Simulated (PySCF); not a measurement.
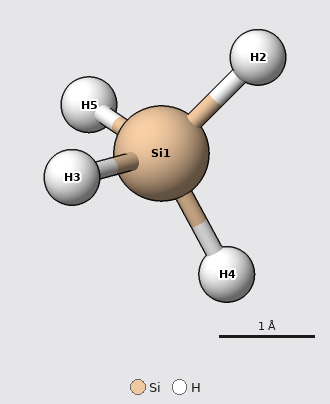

Figure 1. The structure (ball-and-stick view, seen at a tilt; atoms are numbered from 1 in the order of the input). Bond lengths as drawn: H–Si 1.49 Å.

# What a change does: excited-state calculation on SiH4

System: SiH4, SMILES [SiH4].
Method of run A: TDDFT PBE0/def2-SVPD, vertical, gas phase, core orbitals frozen in the response (PySCF 2.14.0).

The geometry comes from this level: PBE0-D3(BJ)/def2-SVP. Text and figures count atoms from 1; the logs count them from 0 in places.

### The input, run A
```
{"job": {"kind": "uv", "xc": "PBE0", "basis": "def2-SVPD", "ip": true}, "charge": 0, "multiplicity": 1}
Si     0.018604    -0.020708    -0.019400
H     -0.175386     1.206957    -0.846261
H     -0.729147     0.120879     1.264884
H      1.472272    -0.202666     0.267685
H     -0.494253    -1.209232    -0.763398
```

The first line tells a small driver script what to run in PySCF; the rest is the geometry in Å.

Launched with:
```bash
OMP_NUM_THREADS=1 python <driver script> task.json out
```

Hardware: 1 CPU thread, shared host.

### Output (run A)
```
coarse grid: 4104 points
cycle   1  E = -291.6175885376  dE = -2.909e-01  |g| = 7.047e-02  |ddm| = 1.803e+00
cycle   2  E = -291.6189062336  dE = -1.318e-03  |g| = 1.453e-02  |ddm| = 2.420e-01
cycle   3  E = -291.6189663756  dE = -6.014e-05  |g| = 5.429e-03  |ddm| = 6.089e-02
cycle   4  E = -291.6189760832  dE = -9.708e-06  |g| = 4.962e-04  |ddm| = 9.356e-03
final grid: 33416 points
cycle   5  E = -291.6546667876  dE = -1.615e-06  |g| = 4.163e-04  |ddm| = 1.231e-02
cycle   6  E = -291.6546668300  dE = -4.232e-08  |g| = 2.344e-04  |ddm| = 1.467e-03
cycle   7  E = -291.6546668499  dE = -1.997e-08  |g| = 1.592e-05  |ddm| = 4.405e-04
cycle   8  E = -291.6546668500  dE = -9.948e-11  |g| = 1.109e-06  |ddm| = 4.048e-05
converged SCF energy = -291.6546668500

Static polarisability (au): isotropic 31.943, principal 31.937 31.942 31.949

Singlet excitations
state   eV       nm        f      main configurations
  1   9.1562    135.4   0.12616   H->L 0.98
  2   9.1596    135.4   0.12631   H-1->L 0.98
  3   9.1606    135.3   0.12609   H-2->L 0.98
  4   9.1840    135.0   0.00000   H->L+2 0.49, H-1->L+1 0.48
  5   9.1857    135.0   0.00003   H-2->L+1 0.49, H->L+3 0.49
  6   9.1887    134.9   0.00001   H-2->L+2 0.49, H-1->L+3 0.49
  7   9.4073    131.8   0.00000   H-1->L+1 0.28, H->L+1 0.28, H->L+2 0.27
  8   9.4119    131.7   0.00000   H-2->L+3 0.57, H-1->L+2 0.23, H->L+1 0.08
  9   9.7772    126.8   0.00001   H-2->L+3 0.33, H->L+1 0.32, H-1->L+2 0.32
 10  10.1015    122.7   0.29351   H-1->L+2 0.24, H->L+1 0.24, H->L+2 0.15

Triplet excitations (Tamm-Dancoff, eV): 8.3117 8.3127 8.3138 8.3500
Vertical ionisation energy (delta-SCF) = 12.4014 eV
```

Run B used a changed input.

### The two runs side by side

| quantity | run A | run B |
| --- | --- | --- |
| outcome | converged | converged |
| total energy (hartree) | −291.654667 | −291.786077 |
| HOMO (eV) | −9.82 | −11.25 |
| LUMO (eV) | 0.55 | 1.11 |
| dipole moment (D) | 0.00 | 0.00 |
| lowest excitation (eV) | 9.16 | 9.27 |
| SCF iterations | 8 | 8 |
| strongest computed line (eV) | 10.10 | 10.33 |
| basis functions | 56 | 56 |
| wall time (shared host) | 1.9 s | 2.7 s |

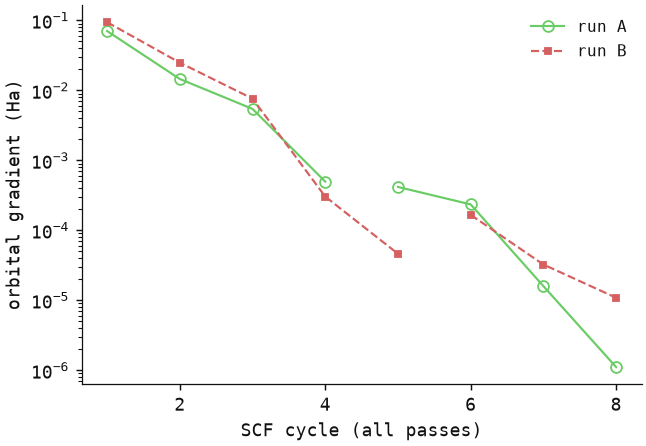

Figure 2. Convergence of the two runs: orbital gradient against the SCF cycle. A break in a curve parts two SCF passes (coarse and final grid). Run A takes 8 cycles in all, and run B takes 8.

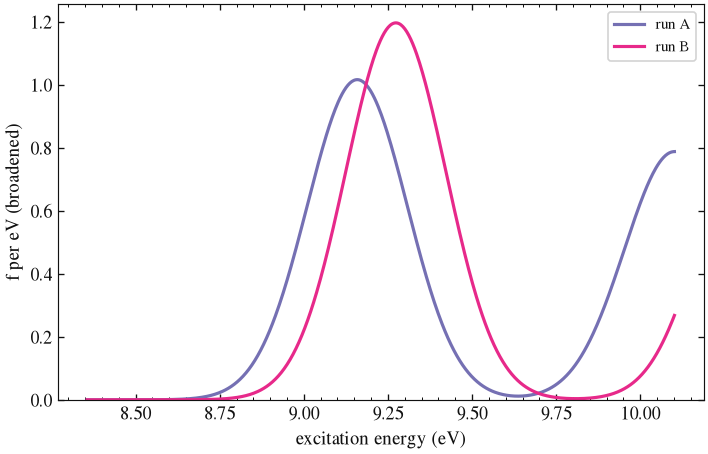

Figure 3. Absorption of the two runs from their computed states, each broadened by a Gaussian of 0.35 eV full width; the range ends where the shorter list of states ends.

What was changed in the input?

The change (lines with − go, lines with + come):
```diff
-"xc": "PBE0"
+"xc": "CAM-B3LYP"
```

The total energies belong to different methods, so their difference says nothing on which is more stable or more accurate. The HOMO goes from −9.82 to −11.25 eV. The LUMO goes from 0.55 to 1.11 eV. The lowest excitation goes from 9.16 to 9.27 eV. The strongest computed line goes from 10.10 to 10.33 eV (the strongest in each run, whichever transition that is). The functional changes from PBE0 to CAM-B3LYP. The number of SCF iterations is the same.

### Output (run B)
```
coarse grid: 4104 points
cycle   1  E = -291.7459700929  dE = -3.295e-01  |g| = 9.427e-02  |ddm| = 1.878e+00
cycle   2  E = -291.7490095599  dE = -3.039e-03  |g| = 2.488e-02  |ddm| = 2.191e-01
cycle   3  E = -291.7492538140  dE = -2.443e-04  |g| = 7.613e-03  |ddm| = 1.048e-01
cycle   4  E = -291.7492739073  dE = -2.009e-05  |g| = 3.032e-04  |ddm| = 2.232e-02
cycle   5  E = -291.7492739962  dE = -8.893e-08  |g| = 4.620e-05  |ddm| = 2.008e-03
final grid: 33416 points
cycle   6  E = -291.7860769615  dE = -8.590e-07  |g| = 1.663e-04  |ddm| = 8.915e-03
cycle   7  E = -291.7860769706  dE = -9.103e-09  |g| = 3.242e-05  |ddm| = 1.023e-03
cycle   8  E = -291.7860769710  dE = -4.393e-10  |g| = 1.087e-05  |ddm| = 1.287e-04
converged SCF energy = -291.7860769710

Static polarisability (au): isotropic 31.726, principal 31.720 31.725 31.732

Singlet excitations
state   eV       nm        f      main configurations
  1   9.2659    133.8   0.00009   H->L+2 0.48, H-1->L+1 0.48
  2   9.2675    133.8   0.00059   H->L+3 0.49, H-2->L+1 0.48
  3   9.2704    133.7   0.00084   H-2->L+2 0.48, H-1->L+3 0.47
  4   9.2711    133.7   0.14782   H->L 0.97
  5   9.2743    133.7   0.14791   H-1->L 0.97
  6   9.2754    133.7   0.14847   H-2->L 0.98
  7   9.4914    130.6   0.00000   H-1->L+1 0.28, H->L+2 0.27, H->L+1 0.26
  8   9.4960    130.6   0.00000   H-2->L+3 0.57, H-1->L+2 0.23, H->L+1 0.08
  9  10.0894    122.9   0.00002   H-2->L+3 0.33, H->L+1 0.33, H-1->L+2 0.32
 10  10.3276    120.1   0.31728   H->L+1 0.26, H-1->L+2 0.26, H->L+2 0.15

Triplet excitations (Tamm-Dancoff, eV): 8.4953 8.4962 8.4970 8.7619
Vertical ionisation energy (delta-SCF) = 12.5679 eV
```

Hardware for the timed runs behind this: one thread of Arm Neoverse V1. The machines were shared with other jobs.
